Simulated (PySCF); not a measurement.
Run report: C$_{3}$H$_{7}$ClSi$_{2}$, spin–spin coupling calculation

C$_{3}$H$_{7}$ClSi$_{2}$, SMILES [SiH3]C#C[SiH2]CCl, computed with mPW1PW91/STO-3G indirect spin-spin coupling, non-relativistic, gas phase (PySCF 2.14.0).

The geometry comes from this level: GFN2-xTB. It belongs to a series of runs on one base structure; here: mPW1PW91/STO-3G; grid level 4; conv 1e-07. Figures and captions count atoms from 1; the log counts them from 0 in places.

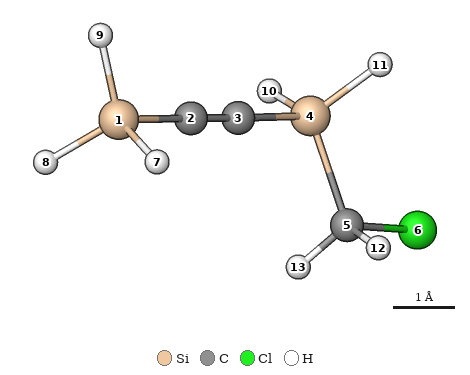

The input geometry (ball-and-stick view, seen at a tilt; atoms are numbered from 1 in the order of the input).

### The input
```
{"job": {"kind": "j", "xc": "mPW1PW91", "basis": "STO-3G", "scf": {"conv": 1e-07}, "grid": 4}, "charge": 0, "multiplicity": 1}
Si    -3.234689    -0.091479    -0.807471
C     -1.497139    -0.070824    -0.167128
C     -0.358558    -0.055529     0.246895
Si     1.372477    -0.037255     0.899154
C      2.497441     0.151414    -0.639237
Cl     4.206914     0.182322    -0.117137
H     -3.305809    -1.063179    -1.901379
H     -3.556020     1.254327    -1.288343
H     -4.114775    -0.480070     0.296851
H      1.578830     1.115893     1.777940
H      1.686559    -1.307750     1.556141
H      2.398654    -0.675955    -1.338570
H      2.321725     1.078570    -1.179973
```

The first line tells a small driver script what to run in PySCF; the rest is the geometry in Å.

Launched with:
```bash
OMP_NUM_THREADS=1 python <driver script> task.json out
```

### What the program printed
```
final grid: 282312 points
cycle   1  E = -1144.5386659986  dE = -2.641e-01  |g| = 2.867e-01  |ddm| = 4.424e+00
cycle   2  E = -1144.5636776514  dE = -2.501e-02  |g| = 1.906e-01  |ddm| = 9.378e-01
cycle   3  E = -1144.5771339113  dE = -1.346e-02  |g| = 4.213e-02  |ddm| = 3.531e-01
cycle   4  E = -1144.5775609295  dE = -4.270e-04  |g| = 2.081e-02  |ddm| = 7.022e-02
cycle   5  E = -1144.5776430320  dE = -8.210e-05  |g| = 1.187e-02  |ddm| = 2.951e-02
cycle   6  E = -1144.5776813080  dE = -3.828e-05  |g| = 8.264e-04  |ddm| = 1.288e-02
cycle   7  E = -1144.5776815909  dE = -2.829e-07  |g| = 4.683e-05  |ddm| = 1.576e-03
cycle   8  E = -1144.5776815919  dE = -1.027e-09  |g| = 1.029e-05  |ddm| = 1.168e-04
converged SCF energy = -1144.5776815919

Indirect spin-spin couplings (Hz)
  i      j    bonds     total        FC       PSO       DSO        SD
  0 Si   1 C    1    -60.886   -62.307     2.111    -0.090    -0.599
  0 Si   2 C    2     -3.751    -3.035    -0.415     0.066    -0.368
  0 Si   3 Si   3      1.807     1.728     0.024    -0.020     0.074
  0 Si   4 C    4      0.484     0.479    -0.001     0.009    -0.003
  0 Si   6 H    1   -180.150  -180.774     0.967    -0.171    -0.172
  0 Si   7 H    1   -180.229  -180.853     0.967    -0.171    -0.173
  0 Si   8 H    1   -180.661  -181.284     0.966    -0.170    -0.173
  0 Si   9 H    4      1.011     0.916     0.008     0.099    -0.012
  0 Si  10 H    4      1.016     0.922     0.008     0.099    -0.012
  1 C    2 C    1     87.948    81.386     6.375     0.188         -
  1 C    3 Si   2     -4.071    -3.067    -0.631     0.057    -0.431
  1 C    4 C    3      2.247     2.295    -0.030    -0.018         -
  1 C    6 H    2     -1.378    -1.384     0.144    -0.138         -
  1 C    7 H    2     -1.338    -1.345     0.144    -0.136         -
  1 C    8 H    2     -1.107    -1.118     0.145    -0.135         -
  1 C    9 H    3      4.163     4.386     0.028    -0.251         -
  1 C   10 H    3      4.158     4.381     0.028    -0.250         -
  1 C   11 H    4     -0.276    -0.163    -0.083    -0.030         -
  1 C   12 H    4     -0.277    -0.163    -0.083    -0.031         -
  2 C    3 Si   1    -61.849   -63.467     2.274    -0.113    -0.543
  2 C    4 C    2      1.199     1.117     0.044     0.037         -
  2 C    6 H    3      4.219     4.450     0.025    -0.256         -
  2 C    7 H    3      4.253     4.484     0.024    -0.255         -
  2 C    8 H    3      4.428     4.662     0.023    -0.257         -
  2 C    9 H    2      0.940     0.937     0.127    -0.124         -
  2 C   10 H    2      0.888     0.885     0.127    -0.124         -
  2 C   11 H    3      0.240     0.005     0.115     0.120         -
  2 C   12 H    3      0.242     0.008     0.115     0.120         -
  3 Si   4 C    1    -40.462   -40.254     1.354    -0.103    -1.458
  3 Si   6 H    4      1.089     1.003     0.007     0.090    -0.011
  3 Si   7 H    4      1.112     1.027     0.007     0.089    -0.011
  3 Si   8 H    4      1.063     0.982     0.007     0.086    -0.012
  3 Si   9 H    1   -192.656  -193.149     1.021    -0.304    -0.223
  3 Si  10 H    1   -192.435  -192.927     1.020    -0.304    -0.223
  3 Si  11 H    2      4.326     4.162     0.099     0.075    -0.010
  3 Si  12 H    2      4.351     4.188     0.099     0.075    -0.012
  4 C    6 H    5      0.520     0.518     0.012    -0.010         -
  4 C    7 H    5      0.215     0.230     0.014    -0.029         -
  4 C    8 H    5      0.599     0.684     0.023    -0.109         -
  4 C    9 H    2      1.253     1.322     0.044    -0.113         -
  4 C   10 H    2      1.251     1.318     0.044    -0.111         -
  4 C   11 H    1    111.994   111.808    -0.846     1.032         -
  4 C   12 H    1    111.868   111.681    -0.846     1.033         -
  6 H    7 H    2      3.338     5.426     0.143    -2.231         -
  6 H    8 H    2      3.223     5.333     0.145    -2.255         -
  6 H    9 H    5      0.657     1.299     0.060    -0.702         -
  7 H    8 H    2      3.229     5.346     0.146    -2.263         -
  7 H    9 H    5      0.750     1.030     0.008    -0.288         -
  7 H   10 H    5      0.682     1.325     0.060    -0.703         -
  7 H   11 H    6     -0.195    -0.016     0.019    -0.199         -
  8 H   10 H    5      0.660     0.947     0.009    -0.296         -
  8 H   11 H    6     -0.404    -0.036     0.046    -0.414         -
  8 H   12 H    6     -0.454    -0.043     0.053    -0.464         -
  9 H   10 H    2      9.236    11.165     0.115    -2.043         -
  9 H   11 H    3      5.690     7.613     0.294    -2.217         -
  9 H   12 H    3      0.198     0.325     0.052    -0.180         -
 10 H   11 H    3      0.208     0.330     0.052    -0.174         -
 10 H   12 H    3      5.703     7.625     0.294    -2.216         -
 11 H   12 H    2    -12.617   -11.394     0.527    -1.751         -
```

### Summary

```tsv
quantity	value
outcome	converged
total energy	−1144.577682 hartree
HOMO	−5.66 eV
LUMO	4.14 eV
dipole moment	2.68 D
hardware	1 CPU thread, shared host
wall time	8.6 s
peak memory	0.6 GiB
```

### Remarks

Settings chosen away from the usual ones: mPW1PW91/STO-3G; grid level 4; conv 1e-07.

Hardware used: one thread of Arm Neoverse V1. The machine was shared with other jobs.
